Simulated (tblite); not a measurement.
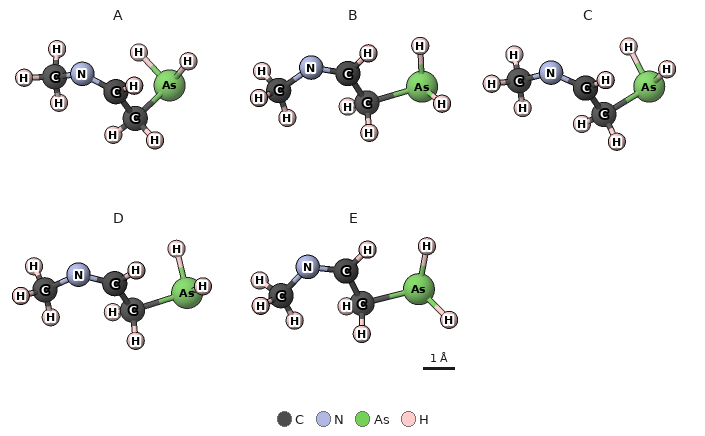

5 geometries from one relaxation of C3H8AsN, in shuffled order. The picture is a ball-and-stick view, seen at a tilt.

Method: tblite 0.8.0, GFN2-xTB geometry optimisation, gas phase. 

Put them in the order of the run, from the start to the converged end.

Answer. E, B, D, C, A. They are steps 0, 47, 81, 91, 115, at +116.4 kJ/mol, +16.9 kJ/mol, +9.10 kJ/mol, +4.87 kJ/mol relative to the last. The energy falls by 116.4 kJ/mol in 115 geometry steps. The largest move after the best rigid fit is that of an H atom, 2.16 Å. By element the largest moves are H 2.16 Å, C 0.95 Å, As 0.64 Å, N 0.51 Å. Among the contacts that change: As–H 1.574 → 1.501 Å, C–N 1.299 → 1.257 Å, As–H 1.543 → 1.502 Å, C–H 1.133 → 1.093 Å. Bond angles that change, for instance: H–As–H 109.4° → 89.1°, C–As–H 111.8° → 94.2°, C–As–H 106.6° → 94.9°. Groups turn about C–C by about 75°.

Timing: the GFN2-xTB geometry optimisation behind this (13 atoms in its input) took 0.41 s of wall time on one thread of Arm Neoverse V2, with a peak memory of 0.18 GiB. The host was shared, so the time is rough.
